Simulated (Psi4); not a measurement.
# CH4AlNO: single-point calculation

The run: single-point calculation of CH4AlNO, SMILES N[C](=O)[AlH2]. Method and program: HF/6-311+G**, RHF (Psi4 1.11).

The geometry comes from this level: PBE0-D4/def2-TZVP.

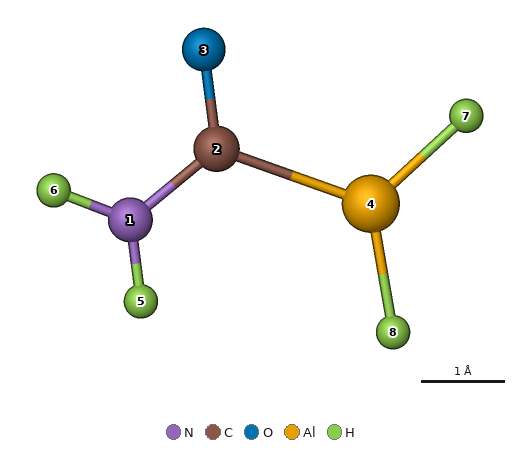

Fig. 1: The structure (ball-and-stick view, seen on its broad side; atoms are numbered from 1 in the order of the input). Sticks mark near contacts. Bond lengths as drawn: Al–C 2.01 Å, Al–H 1.58 to 1.59 Å, C–N 1.36 Å, C–O 1.22 Å and H–N 1.00 to 1.01 Å.

Input (job.dat)
```
memory 1600 mb

molecule m {
  0 1
  N      0.485000     0.783600     1.120300
  C     -0.361200     0.556400     0.082300
  O     -1.264800     1.333400    -0.188100
  Al    -0.166600    -1.082600    -1.070200
  H      1.228100     0.145700     1.341300
  H      0.368500     1.613300     1.684600
  H     -1.194900    -1.277800    -2.250500
  H      0.998000    -2.129000    -0.775700
  units angstrom
  symmetry c1
}

set {
  basis       6-311+G**
  scf_type    df
  basis_guess true
}

e, wfn = energy("scf", return_wfn=True)
```

Hardware: 1 thread of Intel Xeon @ 2.60GHz (Ice Lake), 24 GiB of memory available, shared host.

Run as:
```bash
psi4 job.dat job.out -n 1
```

What the program printed
```
Psi4 1.11 release

  //>>>>>>>>>>>>>>>>>>>>>>>>>>>>>>>>>>>//
  //       Guess SCF, 3-21g Basis      //
  //<<<<<<<<<<<<<<<<<<<<<<<<<<<<<<<<<<<//

   => Loading Basis Set <=

    Name: 3-21G
    Role: ORBITAL
    Keyword: BASIS

         ---------------------------------------------------------
                           SCF Castup computation
         ---------------------------------------------------------
                                   SCF
                              RHF Reference
                        1 Threads,   1525 MiB Core
         ---------------------------------------------------------

  ==> Geometry <==

    Molecular point group: c1
    Full point group: C1

    Geometry (in Angstrom), charge = 0, multiplicity = 1:

       Center              X                  Y                   Z               Mass
    ------------   -----------------  -----------------  -----------------  -----------------
         N            0.770680213694     0.672570984927     1.328616287886    14.003074004430
         C           -0.075519786306     0.445370984927     0.290616287886    12.000000000000
         O           -0.979119786306     1.222370984927     0.020216287886    15.994914619570
         AL           0.119080213694    -1.193629015073    -0.861883712114    26.981538530000
         H            1.513780213694     0.034670984927     1.549616287886     1.007825032230
         H            0.654180213694     1.502270984927     1.892916287886     1.007825032230
         H           -0.909219786306    -1.388829015073    -2.042183712114     1.007825032230
         H            1.283680213694    -2.240029015073    -0.567383712114     1.007825032230

  Running in c1 symmetry.

  Rotational constants: A =      0.36007  B =      0.14143  C =      0.10155 [cm^-1]
  Rotational constants: A =  10794.49292  B =   4240.05046  C =   3044.27525 [MHz]
  Nuclear repulsion =  140.231129241373338

  Charge       = 0
  Multiplicity = 1
  Electrons    = 38
  Nalpha       = 19
  Nbeta        = 19

  ==> Algorithm <==

  SCF Algorithm Type is DF.
  DIIS enabled.
  MOM disabled.
  Fractional occupation disabled.
  Guess Type is SAD.
  Energy threshold   = 1.00e-06
  Density threshold  = 1.00e-06
  Integral threshold = 1.00e-12

  ==> Primary Basis <==

  Basis Set: 3-21G
    Blend: 3-21G
    Number of shells: 30
    Number of basis functions: 48
    Number of Cartesian functions: 48
    Spherical Harmonics?: false
    Max angular momentum: 1

   => Loading Basis Set <=

    Name: (3-21G AUX)
    Role: JKFIT
    Keyword: DF_BASIS_SCF

  ==> Integral Setup <==

  DFHelper Memory: AOs need 0.011 GiB; user supplied 1.118 GiB.
  SCF_SUBTYPE=INCORE selected. In-core MEM_DF algorithm will be used.
  Using in-core AOs.

  ==> MemDFJK: Density-Fitted J/K Matrices <==

    J tasked:                   Yes
    K tasked:                   Yes
    wK tasked:                   No
    Memory [MiB]:              1144
    Algorithm:                 Core
    Schwarz Cutoff:           1E-12
    Mask sparsity (%):       3.4722
    Fitting Condition:        1E-10

   => Auxiliary Basis Set <=

  Basis Set: (3-21G AUX)
    Blend: DEF2-UNIVERSAL-JKFIT
    Number of shells: 137
    Number of basis functions: 510
    Number of Cartesian functions: 510
    Spherical Harmonics?: false
    Max angular momentum: 4

  Minimum eigenvalue in the overlap matrix is 2.2373025328E-02.
  Reciprocal condition number of the overlap matrix is 5.6057252424E-03.
    Using symmetric orthogonalization.

  ==> Pre-Iterations <==

  SCF Guess: Superposition of Atomic Densities via on-the-fly atomic UHF (no occupation information).

   -------------------------
    Irrep   Nso     Nmo
   -------------------------
     A         48      48
   -------------------------
    Total      48      48
   -------------------------

  ==> Iterations <==

                           Total Energy        Delta E     RMS |[F,P]|

   @DF-RHF iter SAD:  -408.10229506793485   -4.08102e+02   0.00000e+00
   @DF-RHF iter   1:  -409.03919483685144   -9.36900e-01   8.93726e-03 DIIS/ADIIS
   @DF-RHF iter   2:  -409.09133808490856   -5.21432e-02   6.92384e-03 DIIS/ADIIS
   @DF-RHF iter   3:  -409.12854992533141   -3.72118e-02   9.09288e-04 DIIS/ADIIS
   @DF-RHF iter   4:  -409.12998241160591   -1.43249e-03   3.84341e-04 DIIS/ADIIS
   @DF-RHF iter   5:  -409.13025945543086   -2.77044e-04   1.20010e-04 DIIS/ADIIS
   @DF-RHF iter   6:  -409.13032944936276   -6.99939e-05   5.45375e-05 DIIS
   @DF-RHF iter   7:  -409.13033860488076   -9.15552e-06   1.97745e-05 DIIS
   @DF-RHF iter   8:  -409.13033969365165   -1.08877e-06   4.55042e-06 DIIS
   @DF-RHF iter   9:  -409.13033976787614   -7.42245e-08   6.88634e-07 DIIS
  Energy and wave function converged.

  ==> Post-Iterations <==

    Orbital Energies [Eh]
    ---------------------

    Doubly Occupied:

       1A    -58.076170     2A    -20.412641     3A    -15.491940
       4A    -11.266995     5A     -4.884222     6A     -3.188033
       7A     -3.186681     8A     -3.186152     9A     -1.374925
      10A     -1.191300    11A     -0.795503    12A     -0.721032
      13A     -0.637030    14A     -0.571197    15A     -0.553527
      16A     -0.510777    17A     -0.437896    18A     -0.388439
      19A     -0.358762

    Virtual:

      20A      0.026251    21A      0.153349    22A      0.178248
      23A      0.206383    24A      0.224139    25A      0.282160
      26A      0.317869    27A      0.341082    28A      0.361724
      29A      0.370925    30A      0.468545    31A      0.633724
      32A      0.674713    33A      1.006015    34A      1.087277
      35A      1.137165    36A      1.185935    37A      1.342469
      38A      1.401067    39A      1.409830    40A      1.442171
      41A      1.587450    42A      1.599970    43A      1.835273
      44A      1.932913    45A      1.983788    46A      2.048921
      47A      2.793856    48A      3.583160

    Final Occupation by Irrep:
              A
    DOCC [    19 ]
    NA   [    19 ]
    NB   [    19 ]

  @DF-RHF Final Energy:  -409.13033976787614

   => Energetics <=

    Nuclear Repulsion Energy =            140.2311292413733383
    One-Electron Energy =                -844.2565425299778781
    Two-Electron Energy =                 294.8950735207284310
    Total Energy =                       -409.1303397678761371

Computation Completed

  //>>>>>>>>>>>>>>>>>>>>>>>>>>>>>>>>>>>//
  //                SCF                //
  //<<<<<<<<<<<<<<<<<<<<<<<<<<<<<<<<<<<//

   => Loading Basis Set <=

    Name: 6-311+G**
    Role: ORBITAL
    Keyword: BASIS

         ---------------------------------------------------------
                                   SCF
                              RHF Reference
                        1 Threads,   1525 MiB Core
         ---------------------------------------------------------

  ==> Geometry <==

    Molecular point group: c1
    Full point group: C1

    Geometry (in Angstrom), charge = 0, multiplicity = 1:

       Center              X                  Y                   Z               Mass
    ------------   -----------------  -----------------  -----------------  -----------------
         N            0.770680213694     0.672570984927     1.328616287886    14.003074004430
         C           -0.075519786306     0.445370984927     0.290616287886    12.000000000000
         O           -0.979119786306     1.222370984927     0.020216287886    15.994914619570
         AL           0.119080213694    -1.193629015073    -0.861883712114    26.981538530000
         H            1.513780213694     0.034670984927     1.549616287886     1.007825032230
         H            0.654180213694     1.502270984927     1.892916287886     1.007825032230
         H           -0.909219786306    -1.388829015073    -2.042183712114     1.007825032230
         H            1.283680213694    -2.240029015073    -0.567383712114     1.007825032230

  Running in c1 symmetry.

  Rotational constants: A =      0.36007  B =      0.14143  C =      0.10155 [cm^-1]
  Rotational constants: A =  10794.49292  B =   4240.05046  C =   3044.27525 [MHz]
  Nuclear repulsion =  140.231129241373338

  Charge       = 0
  Multiplicity = 1
  Electrons    = 38
  Nalpha       = 19
  Nbeta        = 19

  ==> Algorithm <==

  SCF Algorithm Type is DF.
  DIIS enabled.
  MOM disabled.
  Fractional occupation disabled.
  Guess Type is SAD.
  Energy threshold   = 1.00e-06
  Density threshold  = 1.00e-06
  Integral threshold = 1.00e-12

  ==> Primary Basis <==

  Basis Set: 6-311+G**
    Blend: 6-311+G**
    Number of shells: 60
    Number of basis functions: 120
    Number of Cartesian functions: 124
    Spherical Harmonics?: true
    Max angular momentum: 2

   => Loading Basis Set <=

    Name: (6-311+G** AUX)
    Role: JKFIT
    Keyword: DF_BASIS_SCF

  Computing basis projection from 3-21G to 6-311+G**

  ==> Integral Setup <==

  DFHelper Memory: AOs need 0.066 GiB; user supplied 1.118 GiB.
  SCF_SUBTYPE=INCORE selected. In-core MEM_DF algorithm will be used.
  Using in-core AOs.

  ==> MemDFJK: Density-Fitted J/K Matrices <==

    J tasked:                   Yes
    K tasked:                   Yes
    wK tasked:                   No
    Memory [MiB]:              1144
    Algorithm:                 Core
    Schwarz Cutoff:           1E-12
    Mask sparsity (%):       2.8472
    Fitting Condition:        1E-10

   => Auxiliary Basis Set <=

  Basis Set: (6-311+G** AUX)
    Blend: HEAVY-AUG-CC-PVTZ-JKFIT
    Number of shells: 172
    Number of basis functions: 578
    Number of Cartesian functions: 713
    Spherical Harmonics?: true
    Max angular momentum: 4

  Minimum eigenvalue in the overlap matrix is 5.3438422001E-04.
  Reciprocal condition number of the overlap matrix is 6.2936281024E-05.
    Using symmetric orthogonalization.

  ==> Pre-Iterations <==

  SCF Guess: Orbitals guess was supplied from a previous computation.

   -------------------------
    Irrep   Nso     Nmo
   -------------------------
     A        120     120
   -------------------------
    Total     120     120
   -------------------------

  ==> Iterations <==

                           Total Energy        Delta E     RMS |[F,P]|

   @DF-RHF iter   0:  -411.18658003752864   -4.11187e+02   2.54602e-02
   @DF-RHF iter   1:  -411.46040004427579   -2.73820e-01   9.86524e-04 DIIS/ADIIS
   @DF-RHF iter   2:  -411.46773427729806   -7.33423e-03   3.04499e-04 DIIS/ADIIS
   @DF-RHF iter   3:  -411.46851242128344   -7.78144e-04   9.75604e-05 DIIS
   @DF-RHF iter   4:  -411.46865430018147   -1.41879e-04   3.21597e-05 DIIS
   @DF-RHF iter   5:  -411.46867630914250   -2.20090e-05   1.42694e-05 DIIS
   @DF-RHF iter   6:  -411.46868029363020   -3.98449e-06   8.27820e-06 DIIS
   @DF-RHF iter   7:  -411.46868146781168   -1.17418e-06   2.07237e-06 DIIS
   @DF-RHF iter   8:  -411.46868158309985   -1.15288e-07   8.79132e-07 DIIS
  Energy and wave function converged.

  ==> Post-Iterations <==

    Orbital Energies [Eh]
    ---------------------

    Doubly Occupied:

       1A    -58.494127     2A    -20.522462     3A    -15.586112
       4A    -11.327087     5A     -4.906007     6A     -3.221891
       7A     -3.219445     8A     -3.219240     9A     -1.375861
      10A     -1.207787    11A     -0.813326    12A     -0.734654
      13A     -0.652387    14A     -0.586207    15A     -0.561804
      16A     -0.519415    17A     -0.444145    18A     -0.410920
      19A     -0.378982

    Virtual:

      20A      0.013861    21A      0.049961    22A      0.058451
      23A      0.073233    24A      0.080745    25A      0.099995
      26A      0.125811    27A      0.130987    28A      0.133711
      29A      0.168659    30A      0.181813    31A      0.188055
      32A      0.192420    33A      0.199214    34A      0.220970
      35A      0.227028    36A      0.272699    37A      0.282263
      38A      0.297975    39A      0.322859    40A      0.339682
      41A      0.374604    42A      0.374763    43A      0.389934
      44A      0.399846    45A      0.455941    46A      0.486360
      47A      0.524565    48A      0.524785    49A      0.578710
      50A      0.625232    51A      0.647409    52A      0.678863
      53A      0.719933    54A      0.813907    55A      0.817902
      56A      0.845413    57A      0.864963    58A      0.897439
      59A      0.936317    60A      0.941569    61A      0.955104
      62A      1.007382    63A      1.020526    64A      1.034855
      65A      1.039202    66A      1.086032    67A      1.216888
      68A      1.377229    69A      1.378028    70A      1.400300
      71A      1.415765    72A      1.473121    73A      1.484672
      74A      1.657577    75A      1.694841    76A      1.720863
      77A      1.735242    78A      1.784461    79A      1.826434
      80A      1.874587    81A      1.930535    82A      1.982297
      83A      2.038029    84A      2.079306    85A      2.171741
      86A      2.205430    87A      2.346201    88A      2.399400
      89A      2.582784    90A      2.697161    91A      2.762193
      92A      2.859344    93A      2.902425    94A      3.028248
      95A      3.045167    96A      3.120691    97A      3.183533
      98A      3.299862    99A      3.302569   100A      3.349886
     101A      3.462364   102A      3.505379   103A      3.766938
     104A      3.838235   105A      4.016396   106A      4.319756
     107A      4.327416   108A      4.873459   109A      5.241323
     110A      5.335355   111A      5.618162   112A      5.723495
     113A      6.299930   114A      8.718003   115A      8.971982
     116A      8.986243   117A     24.975004   118A     37.035833
     119A     51.688663   120A    123.026635

    Final Occupation by Irrep:
              A
    DOCC [    19 ]
    NA   [    19 ]
    NB   [    19 ]

  @DF-RHF Final Energy:  -411.46868158309985

   => Energetics <=

    Nuclear Repulsion Energy =            140.2311292413733383
    One-Electron Energy =                -847.0358182130501064
    Two-Electron Energy =                 295.3360073885769452
    Total Energy =                       -411.4686815830998512

Computation Completed

Properties will be evaluated at   0.000000,   0.000000,   0.000000 [a0]

Properties computed using the SCF density matrix

 Multipole Moments:

 ------------------------------------------------------------------------------------
     Multipole            Electronic (a.u.)      Nuclear  (a.u.)        Total (a.u.)
 ------------------------------------------------------------------------------------

 L = 1.  Multiply by 2.5417464519 to convert [e a0] to [Debye]
 Dipole X            :         -1.0640004            2.2660615            1.2020612
 Dipole Y            :          0.0635621           -0.8501926           -0.7866305
 Dipole Z            :         -1.0145126            1.5764453            0.5619328
 Magnitude           :                                                    1.5425651

 ------------------------------------------------------------------------------------

	total time  =          2 seconds =       0.03 minutes

    Psi4 run time: 0:00:01.90
```

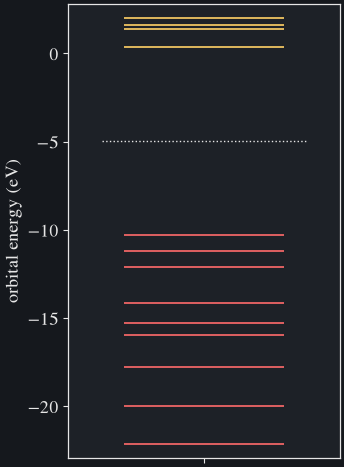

Fig. 2: Orbital energies near the frontier; the dotted line parts filled from empty levels, and levels within 0.02 eV of each other stand side by side. Highest filled −10.31 eV, lowest empty 0.38 eV, 10.69 eV apart.

Key numbers

| quantity | value |
| --- | --- |
| outcome | converged |
| total energy | −411.468682 hartree |
| basis functions | 120 |
| HOMO | −10.31 eV |
| LUMO | 0.38 eV |
| dipole moment | 3.92 D |
| wall time | 3 s |
| peak memory | 0.29 GiB |
